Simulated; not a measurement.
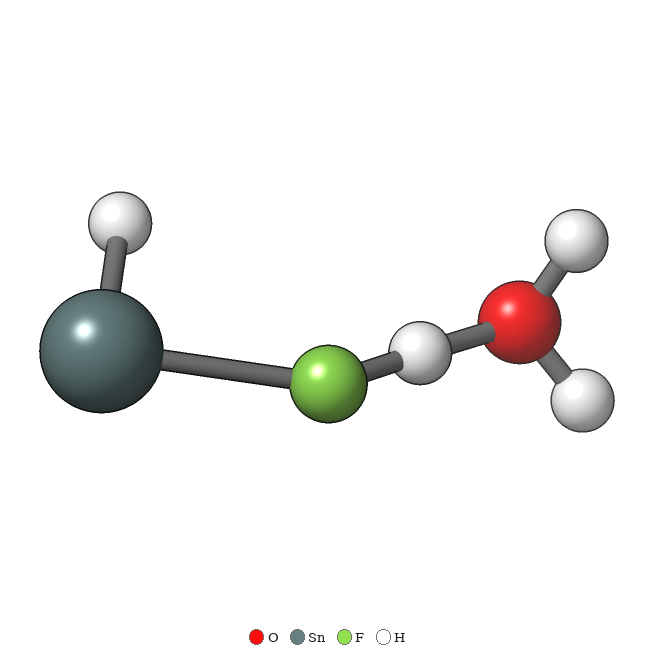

The species has charge +1 and is a spin singlet. The geometry was computed by an optimisation with PBE0-D4/def2-TZVP. No frequency run is at hand to confirm it as a minimum. Method: RKS PBE0-D4/def2-TZVPP, core potentials on Sn.

What is the HOMO–LUMO gap?

4.41 eV.

Give the HOMO energy (Kohn–Sham orbital) at this level.

−11.91 eV.

Give the dispersion correction at this level.

−5.6 kJ/mol.

Timing: the PBE0-D4/def2-TZVPP run behind this (7 atoms in its input) took 2.3 s (wall time) on 2 threads of Arm Neoverse V1. The host was shared with other jobs. The program was a development build.
